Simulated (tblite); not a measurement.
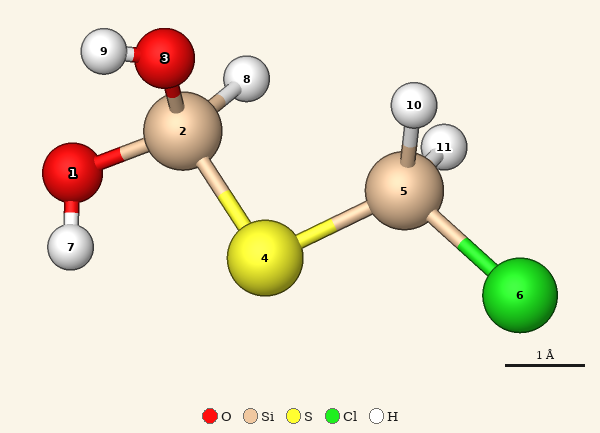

**Figure 1.** The structure as given in the input (ball-and-stick view, seen at a tilt; atoms are numbered from 1 in the order of the input).

**Si₂H₅SClO₂: geometry relaxation (part 1 of 2)**

System: Si₂H₅SClO₂.
Method: IPEA1-xTB, R-SCC, ALPB solvent aniline (tblite 0.8.0).

The atoms were displaced at random from an optimised geometry.

## Input file (run.py)
```python
import json
import numpy as np
from ase.io.zmatrix import parse_zmatrix
from tblite.ase import TBLite
from ase.units import Hartree
from ase.units import Debye
from ase.optimize import BFGSLineSearch

molecule = parse_zmatrix("""
O
Si 1 1.639156
O 2 1.532197 1 111.74346
S 2 2.077141 3 105.84506 1 -118.1529
Si 4 1.980928 2 97.11249 3 -79.18044
Cl 5 2.114463 4 111.18285 2 -178.96296
H 1 0.959083 2 107.12195 3 -115.50973
H 2 1.553273 3 113.01147 1 121.99717
H 3 0.852982 2 121.04236 8 131.84882
H 5 1.506736 4 113.92065 2 68.67398
H 5 1.438931 10 105.87638 6 -110.12883
""")
start = molecule.get_positions()

molecule.calc = TBLite(
    method="IPEA1-xTB",
    charge=0,
    multiplicity=1,
    solvation=("alpb", "aniline"),
    verbosity=0,
)
opt = BFGSLineSearch(molecule, trajectory="opt.traj", logfile="-")
done = opt.run(fmax=0.05, steps=200)
print("converged:", done, "after", opt.nsteps, "steps")
print(f"Energy: {molecule.get_potential_energy() / Hartree:.6f} Eh")
print(f"Dipole: {np.linalg.norm(molecule.get_dipole_moment()) / Debye:.4f} D")
for a, q in zip(molecule, molecule.get_charges()):
    print(f"{a.symbol}{a.index + 1} {q:+.4f}")
print("Final positions (angstrom):")
for a in molecule:
    print(f"{a.symbol:<2} {a.x:12.6f} {a.y:12.6f} {a.z:12.6f}")
print(f"largest displacement {np.linalg.norm(molecule.positions - start, axis=1).max():.4f} angstrom")
json.dump(dict(energy=molecule.get_potential_energy(), forces=molecule.get_forces().tolist(), dipole=molecule.get_dipole_moment().tolist(), charges=molecule.get_charges().tolist(),
               symbols=molecule.get_chemical_symbols(), start=start.tolist(), final=molecule.positions.tolist(), success=bool(done)), open("results.json", "w"))
```

Run on 1 thread of Intel Xeon (Granite Rapids), 12 GiB of memory available, shared host.

Launched with:
```bash
python run.py
```

## What the program printed
```
Step[ FC]     Time          Energy          fmax
BFGSLineSearch:    0[  0] 18:18:17     -668.086908       9.1085
BFGSLineSearch:    1[  2] 18:18:18     -668.804472       4.1659
BFGSLineSearch:    2[  4] 18:18:18     -669.156290       1.8069
BFGSLineSearch:    3[  6] 18:18:18     -669.337605       1.4671
BFGSLineSearch:    4[  8] 18:18:18     -669.597435       3.1515
BFGSLineSearch:    5[  9] 18:18:18     -669.864037       2.8691
BFGSLineSearch:    6[ 11] 18:18:18     -670.009239       2.5011
BFGSLineSearch:    7[ 13] 18:18:18     -670.137306       0.9557
BFGSLineSearch:    8[ 15] 18:18:18     -670.244055       1.2775
BFGSLineSearch:    9[ 17] 18:18:18     -670.356750       1.5697
BFGSLineSearch:   10[ 18] 18:18:18     -670.397789       1.1763
BFGSLineSearch:   11[ 20] 18:18:18     -670.447482       0.9736
BFGSLineSearch:   12[ 22] 18:18:18     -670.482801       1.1813
BFGSLineSearch:   13[ 24] 18:18:18     -670.507229       0.4937
BFGSLineSearch:   14[ 26] 18:18:18     -670.523851       0.7346
BFGSLineSearch:   15[ 27] 18:18:18     -670.540281       0.6366
BFGSLineSearch:   16[ 29] 18:18:18     -670.547402       0.4410
BFGSLineSearch:   17[ 31] 18:18:18     -670.551976       0.2497
BFGSLineSearch:   18[ 32] 18:18:18     -670.561707       0.2513
BFGSLineSearch:   19[ 33] 18:18:18     -670.569795       0.1683
BFGSLineSearch:   20[ 34] 18:18:18     -670.575119       0.2879
BFGSLineSearch:   21[ 35] 18:18:18     -670.579575       0.2967
BFGSLineSearch:   22[ 36] 18:18:18     -670.584229       0.1584
BFGSLineSearch:   23[ 37] 18:18:18     -670.588075       0.1457
BFGSLineSearch:   24[ 38] 18:18:18     -670.589905       0.1326
BFGSLineSearch:   25[ 39] 18:18:18     -670.591003       0.0727
BFGSLineSearch:   26[ 41] 18:18:18     -670.591893       0.0521
BFGSLineSearch:   27[ 43] 18:18:18     -670.592853       0.1152
BFGSLineSearch:   28[ 45] 18:18:18     -670.593634       0.0719
BFGSLineSearch:   29[ 47] 18:18:18     -670.594828       0.0722
BFGSLineSearch:   30[ 49] 18:18:18     -670.595610       0.1150
BFGSLineSearch:   31[ 50] 18:18:18     -670.595973       0.0273
converged: True after 31 steps
Energy: -24.643948 Eh
Dipole: 5.0381 D
O1 -0.2924
Si2 +0.2723
O3 -0.2938
S4 -0.2164
Si5 +0.2005
Cl6 -0.1103
H7 +0.2804
H8 -0.0205
H9 +0.2781
H10 -0.0478
H11 -0.0501
Final positions (angstrom):
O     -0.076926    -0.280541     0.356763
Si     1.394209     0.059094    -0.016023
O      1.722378     1.579366     0.016924
S      2.583863    -0.956581     1.452035
Si     4.585210    -1.383583     1.192442
Cl     5.210916    -2.270801     2.847460
H     -0.933894    -0.619678     0.567673
H      1.678991    -0.455208    -1.319872
H      2.034084     2.471219    -0.011174
H      5.373170    -0.207046     1.004898
H      4.789937    -2.293303     0.110302
largest displacement 0.7365 angstrom
```

## Trajectory as extended XYZ (Å, eV, eV/Å), 32 frames, from step=0 to step=31
```
11
Properties=species:S:1:pos:R:3:forces:R:3 step=0 energy=-668.08691
O     0.0000    0.0000    0.0000    1.6723  -0.4844   0.9655
Si    1.6392    0.0000    0.0000   -1.3291  -2.7273  -2.8243
O     2.2068    1.4232    0.0000    5.0067  -4.8942  -1.5483
S     2.3048   -0.8760    1.7618   -1.7108  -0.5436   2.0023
Si    4.1402   -1.2980    1.1477    4.6807  -0.3064   0.2474
Cl    5.2457   -2.2781    2.6605   -1.2083   0.8483  -1.4502
H    -0.2824   -0.3947    0.8272   -1.1840  -0.0576  -0.4829
H     2.1179   -0.8446   -1.2125   -0.6884   1.3418   1.5001
H     1.7009    2.0985    0.1250   -4.3393   7.9455   1.0021
H     5.0051   -0.0840    0.9278   -0.8489  -1.1111   0.2063
H     4.2838   -2.1033   -0.0362   -0.0509  -0.0108   0.3821
11
Properties=species:S:1:pos:R:3:forces:R:3 step=1 energy=-668.80447
O     0.0147   -0.0043    0.0085    1.0435  -0.3799   0.6949
Si    1.6274   -0.0241   -0.0249   -0.6456  -2.4493  -1.7674
O     2.2509    1.3800   -0.0137   -1.3120   3.9537  -0.0338
S     2.2897   -0.8809    1.7795   -0.2168  -0.7408   0.9780
Si    4.1815   -1.3007    1.1499    2.3975  -0.1204   0.7323
Cl    5.2350   -2.2706    2.6477   -0.9259   0.6575  -1.1579
H    -0.2928   -0.3952    0.8230   -1.2401  -0.1156  -0.3101
H     2.1118   -0.8328   -1.1992   -0.5604   0.9136   1.0306
H     1.6626    2.1686    0.1339    2.0019  -0.9544  -0.5532
H     4.9976   -0.0938    0.9296   -0.5272  -0.6994   0.1273
H     4.2833   -2.1033   -0.0328   -0.0149  -0.0650   0.2594
11
Properties=species:S:1:pos:R:3:forces:R:3 step=2 energy=-669.15629
O     0.0373   -0.0120    0.0230    0.0279  -0.3744   0.4716
Si    1.6123   -0.0722   -0.0631    1.3278   1.1952   0.2707
O     2.2509    1.4208   -0.0203   -1.6151  -0.1690  -0.2898
S     2.2796   -0.8943    1.8023    0.7957  -0.5997  -0.2163
Si    4.2367   -1.3038    1.1620    0.0291  -0.1687   0.5058
Cl    5.2161   -2.2572    2.6243   -0.3007   0.1500  -0.3602
H    -0.3164   -0.3972    0.8163   -1.2815  -0.1217  -0.1826
H     2.1005   -0.8135   -1.1776   -0.1126   0.1508  -0.0795
H     1.6759    2.1857    0.1294    1.1304  -0.0795  -0.3439
H     4.9862   -0.1089    0.9324   -0.0227   0.0522  -0.0144
H     4.2829   -2.1044   -0.0273    0.0218  -0.0352   0.2386
11
Properties=species:S:1:pos:R:3:forces:R:3 step=3 energy=-669.33761
O     0.0504   -0.0289    0.0468    0.8755  -0.3035   0.2296
Si    1.6498   -0.0538   -0.0741   -0.6237  -0.0095   1.3279
O     2.2102    1.4121   -0.0373   -0.6550   0.9554  -0.2864
S     2.2989   -0.9210    1.8080    0.7202  -0.3032  -0.5658
Si    4.2692   -1.3115    1.1842   -1.1155   0.2386  -0.7615
Cl    5.1961   -2.2452    2.6000    0.6197  -0.7109   0.9696
H    -0.3720   -0.4023    0.8064   -1.1938  -0.2334  -0.1183
H     2.0910   -0.7982   -1.1690    0.1844  -0.2194  -0.6630
H     1.7058    2.2129    0.1192    0.9070   0.1767  -0.2879
H     4.9793   -0.1151    0.9334    0.2106   0.3931  -0.0913
H     4.2834   -2.1060   -0.0161    0.0706   0.0162   0.2472
11
Properties=species:S:1:pos:R:3:forces:R:3 step=4 energy=-669.59744
O     0.1054   -0.0604    0.0849   -2.1333  -1.1337   2.0238
Si    1.6587   -0.0485   -0.0477    0.4932  -0.5425   0.7163
O     2.1622    1.4231   -0.0723   -0.4064   1.6211  -0.0722
S     2.3393   -0.9632    1.8013    0.0649   0.0347  -0.3288
Si    4.2814   -1.3118    1.1795   -0.5756   0.1768  -0.3947
Cl    5.1933   -2.2561    2.6052    0.6379  -0.6398   0.8840
H    -0.4814   -0.4168    0.7893    0.3391   0.5673  -1.8332
H     2.0849   -0.7844   -1.1786    0.1079   0.0379  -0.2710
H     1.7555    2.2798    0.1012    0.9906  -0.3320  -0.3754
H     4.9763   -0.1117    0.9318    0.3271   0.4743  -0.1061
H     4.2863   -2.1071    0.0068    0.1545  -0.2641  -0.2428
11
Properties=species:S:1:pos:R:3:forces:R:3 step=5 energy=-669.86404
O     0.1314   -0.1522    0.2187   -0.7719  -0.4135   0.6504
Si    1.6946   -0.0571    0.0082   -1.0162   0.3349  -0.0305
O     2.0852    1.4620   -0.1404   -0.7844   2.1881   0.7178
S     2.4047   -1.0362    1.7867   -1.1865   0.4597   0.3432
Si    4.3022   -1.3093    1.1640    1.1073  -0.1203   0.7008
Cl    5.2022   -2.2893    2.6331    0.2347  -0.0347   0.0207
H    -0.6601   -0.4229    0.6996    0.6554   0.1399  -0.8966
H     2.0750   -0.7546   -1.1972   -0.0566   0.3582   0.3491
H     1.8524    2.4152    0.0631    1.1142  -2.5257  -0.7817
H     4.9783   -0.0950    0.9267    0.3895   0.3512  -0.0661
H     4.2960   -2.1176    0.0390    0.3146  -0.7378  -1.0071
11
Properties=species:S:1:pos:R:3:forces:R:3 step=6 energy=-670.00924
O     0.1397   -0.1821    0.2567   -2.0955  -0.3116   0.5716
Si    1.6594   -0.0198    0.0362    0.4280  -0.9671  -0.8163
O     2.0706    1.4684   -0.1433   -0.4975   2.3821   0.5774
S     2.3809   -1.0382    1.7911    0.3817   0.2884  -0.0820
Si    4.3398   -1.3135    1.1765   -0.2063  -0.2919   0.1331
Cl    5.2167   -2.3030    2.6470    0.2104   0.0227  -0.0377
H    -0.6964   -0.4277    0.6621    0.6192   0.0862  -0.7085
H     2.0739   -0.7394   -1.1983   -0.2912   0.6976   0.9499
H     1.8739    2.4182    0.0358    0.9277  -1.8723  -0.6064
H     4.9939   -0.0755    0.9225    0.2057  -0.0191   0.0277
H     4.3095   -2.1445    0.0149    0.3177  -0.0150  -0.0087
11
Properties=species:S:1:pos:R:3:forces:R:3 step=7 energy=-670.13731
O     0.1023   -0.1902    0.2559    0.2369   0.3005  -0.2458
Si    1.6325   -0.0067    0.0286   -0.0581  -0.5452   0.0092
O     2.0854    1.4797   -0.1256   -0.4591   0.1245   0.2283
S     2.3871   -1.0209    1.7853    0.2922   0.2763  -0.1615
Si    4.3410   -1.3323    1.1794    0.3237   0.2635   0.0666
Cl    5.2400   -2.3123    2.6584    0.0090   0.1705  -0.2788
H    -0.7052   -0.4448    0.6487   -0.8937  -0.3377   0.0246
H     2.0630   -0.7035   -1.1606   -0.1387   0.2681   0.2414
H     1.8683    2.3941    0.0042    0.5695   0.1316  -0.1978
H     5.0145   -0.0638    0.9214   -0.1526  -0.7151   0.1611
H     4.3330   -2.1562    0.0056    0.2708   0.0631   0.1528
11
Properties=species:S:1:pos:R:3:forces:R:3 step=8 energy=-670.24406
O     0.0742   -0.2058    0.2805   -1.2026  -0.2092   0.3767
Si    1.6085   -0.0078    0.0475   -0.6124   0.2735   0.4727
O     2.0633    1.4828   -0.1089   -0.5258  -0.2048   0.2385
S     2.4088   -0.9968    1.7668    0.4264   0.0479   0.1409
Si    4.3704   -1.3321    1.1857    0.1091  -0.4426  -0.1127
Cl    5.2705   -2.3225    2.6652   -0.1185   0.2724  -0.3849
H    -0.7948   -0.4775    0.6048    1.0380   0.2631  -0.6381
H     2.0463   -0.6512   -1.1219    0.0929  -0.2870  -0.5704
H     1.9084    2.4129   -0.0459    0.4709   0.2488  -0.1118
H     5.0308   -0.0849    0.9275    0.1050  -0.2741   0.0824
H     4.3754   -2.1742    0.0002    0.2169   0.3119   0.5067
11
Properties=species:S:1:pos:R:3:forces:R:3 step=9 energy=-670.35675
O     0.0228   -0.2220    0.3045   -0.9159  -0.1479   0.2066
Si    1.5439   -0.0028    0.0826    0.1241   0.3260  -0.0196
O     2.0232    1.4775   -0.0820   -0.6444   1.4151   0.2147
S     2.4494   -0.9709    1.7552    0.2482  -0.0494   0.2153
Si    4.4090   -1.3500    1.1861   -0.4360  -0.3661  -0.0373
Cl    5.2957   -2.3205    2.6543    0.0977  -0.0271   0.0740
H    -0.8566   -0.5082    0.5487    0.5889   0.1482  -0.3101
H     2.0313   -0.6067   -1.1019   -0.1007  -0.3191  -0.3844
H     1.9650    2.4460   -0.1020    0.4549  -1.3415   0.0094
H     5.0499   -0.1210    0.9377    0.4441   0.3446  -0.0607
H     4.4281   -2.1784    0.0181    0.1390   0.0171   0.0921
11
Properties=species:S:1:pos:R:3:forces:R:3 step=10 energy=-670.39779
O    -0.0159   -0.2280    0.3167   -0.6152  -0.1890   0.1493
Si    1.5133    0.0195    0.0932    0.1280  -0.0965  -0.1938
O     1.9988    1.5021   -0.0677   -0.6889   0.0389   0.2562
S     2.4781   -0.9563    1.7747    0.0629   0.1476  -0.3301
Si    4.4297   -1.3751    1.1818   -0.4439   0.6985   0.2550
Cl    5.3171   -2.3206    2.6509    0.2192  -0.2143   0.3298
H    -0.9109   -0.5334    0.5085    1.0874   0.3373  -0.2958
H     2.0067   -0.6012   -1.1173   -0.3374   0.0078   0.2475
H     1.9784    2.4526   -0.1149    0.3408  -0.3178   0.0266
H     5.0923   -0.1318    0.9421    0.1857  -0.0658  -0.0114
H     4.4744   -2.1849    0.0334    0.0613  -0.3469  -0.4335
11
Properties=species:S:1:pos:R:3:forces:R:3 step=11 energy=-670.44748
O    -0.0446   -0.2258    0.3104    0.9327   0.2528  -0.1180
Si    1.4861    0.0268    0.0869    0.0875  -0.3471   0.0548
O     1.9629    1.5068   -0.0459   -0.5553   0.2344   0.1562
S     2.4986   -0.9354    1.7801   -0.3447   0.2682  -0.4742
Si    4.4313   -1.3603    1.1879   -0.0021  -0.2491  -0.0431
Cl    5.3394   -2.3257    2.6576   -0.0158   0.0017   0.0374
H    -0.9122   -0.5444    0.4836   -0.3035  -0.1301   0.0206
H     1.9720   -0.6015   -1.1205   -0.3025   0.0187   0.2378
H     1.9867    2.4557   -0.1138    0.2846  -0.3376   0.0533
H     5.1302   -0.1512    0.9467    0.2645   0.2061  -0.0577
H     4.5116   -2.2021    0.0284   -0.0454   0.0818   0.1328
11
Properties=species:S:1:pos:R:3:forces:R:3 step=12 energy=-670.48280
O    -0.0464   -0.2219    0.3153    0.3889   0.1102  -0.0489
Si    1.4728    0.0209    0.0863    0.2632  -0.1410   0.1760
O     1.9209    1.5049   -0.0256   -0.2686   1.1502   0.0133
S     2.4992   -0.9092    1.7638   -0.0440   0.0428  -0.3080
Si    4.4345   -1.3711    1.1880    0.3357   0.3833   0.0895
Cl    5.3545   -2.3287    2.6630   -0.1362   0.0609  -0.0444
H    -0.9146   -0.5529    0.4524   -0.3795  -0.1481   0.0669
H     1.9337   -0.5993   -1.1127   -0.1084  -0.1548  -0.1302
H     1.9974    2.4599   -0.1114    0.1605  -0.9716   0.1201
H     5.1723   -0.1515    0.9467   -0.1122  -0.3234   0.0497
H     4.5377   -2.2082    0.0357   -0.0993  -0.0085   0.0160
11
Properties=species:S:1:pos:R:3:forces:R:3 step=13 energy=-670.50723
O    -0.0446   -0.2167    0.3181    0.2155   0.0688  -0.0123
Si    1.4739    0.0175    0.0952    0.2548   0.2301  -0.2922
O     1.8989    1.5134   -0.0147   -0.3272   0.0408   0.0935
S     2.4994   -0.8892    1.7392    0.3328  -0.2105   0.0468
Si    4.4472   -1.3638    1.1882    0.1053   0.1750   0.1896
Cl    5.3580   -2.3273    2.6644   -0.1645   0.0690  -0.0184
H    -0.9105   -0.5592    0.4317   -0.4543  -0.1654   0.0999
H     1.9048   -0.6080   -1.1166   -0.0645  -0.0725  -0.0785
H     1.9899    2.4511   -0.0981    0.2179  -0.0340   0.0135
H     5.1953   -0.1657    0.9489   -0.0015  -0.0559   0.0109
H     4.5497   -2.2091    0.0451   -0.1142  -0.0454  -0.0529
11
Properties=species:S:1:pos:R:3:forces:R:3 step=14 energy=-670.52385
O    -0.0469   -0.2215    0.3342   -0.6776  -0.2821   0.0321
Si    1.4662    0.0246    0.0926    0.2405   0.0617  -0.2270
O     1.8690    1.5236   -0.0013   -0.1939   0.3031   0.0334
S     2.5191   -0.8841    1.7257    0.1376  -0.1231   0.0425
Si    4.4641   -1.3564    1.1925    0.1514  -0.1393   0.0352
Cl    5.3618   -2.3294    2.6723   -0.1697   0.0925  -0.0259
H    -0.9299   -0.5721    0.4033    0.4139   0.1755   0.0725
H     1.8771   -0.6111   -1.1218   -0.0267  -0.0157  -0.0602
H     1.9980    2.4585   -0.0964    0.1564  -0.2147   0.0404
H     5.2217   -0.1734    0.9502    0.0744   0.0795  -0.0089
H     4.5618   -2.2157    0.0503   -0.1063   0.0624   0.0659
11
Properties=species:S:1:pos:R:3:forces:R:3 step=15 energy=-670.54028
O    -0.0586   -0.2398    0.3348    0.4974   0.0517  -0.1069
Si    1.4662    0.0303    0.0787   -0.5401  -0.2261  -0.0023
O     1.8220    1.5401    0.0159    0.0158   0.6327  -0.0692
S     2.5416   -0.8805    1.7027    0.1797  -0.0532  -0.0729
Si    4.5002   -1.3506    1.1916   -0.1487  -0.1213   0.1533
Cl    5.3546   -2.3287    2.6908   -0.1234   0.0958  -0.0294
H    -0.9380   -0.5800    0.3940   -0.0181  -0.0178   0.1211
H     1.8368   -0.6246   -1.1407    0.0340   0.1113  -0.0039
H     2.0082    2.4713   -0.0775    0.0174  -0.5775   0.0677
H     5.2654   -0.1757    0.9505    0.1002   0.1068  -0.0150
H     4.5636   -2.2187    0.0607   -0.0143  -0.0024  -0.0425
```

Cost: the tblite run behind this (11 atoms in its input) took 1.5 s of wall time on one thread of Intel Xeon 6975P-C (Granite Rapids). The machine was shared with other jobs, which can slow a run.
